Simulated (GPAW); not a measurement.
# Where the electrons go in ZrO₂

ZrO₂ (space group P2₁/c, No. 14), with a = 5.170 Å, b = 5.242 Å, c = 5.353 Å and β = 99.6°. The map shows the electron density less that of free, spherical, neutral atoms set at the same places, in a plane through a Zr atom and its nearest O neighbour. It comes from a PBE density from GPAW (a 550 eV cutoff and 4 × 4 × 4 k-points). The cell and the atoms were relaxed with PBE first. Green marks more electrons than in the free atoms, pink fewer; grey discs hide the 0.65 Å about each nucleus in or near the plane.

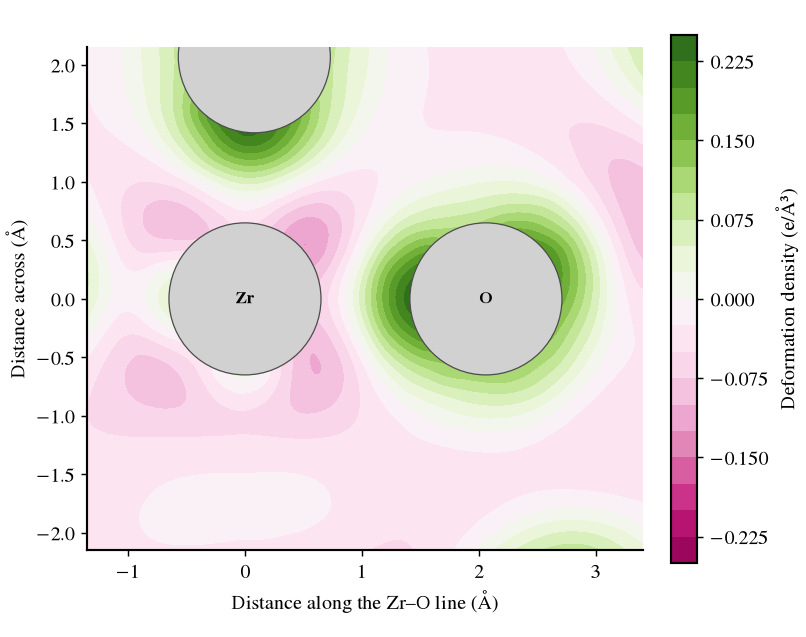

Zr and O are 2.06 Å apart. Halfway between them the deformation density is 0.079 e/Å³. Counted over the region closer to an atom than to any other, the charges are O −0.28 e and Zr +0.55 e (positive where electrons were lost). Charges counted in this way are much smaller than oxidation numbers.

Unless a measurement is named, the values are calculated.

Measured cost: 2.5 min on 8 MPI ranks of Arm Neoverse N1, shared host (GPAW, SCF and density, PBE, ZrO2, 12 atoms, k-mesh 4×4×4, cutoff 550 eV).
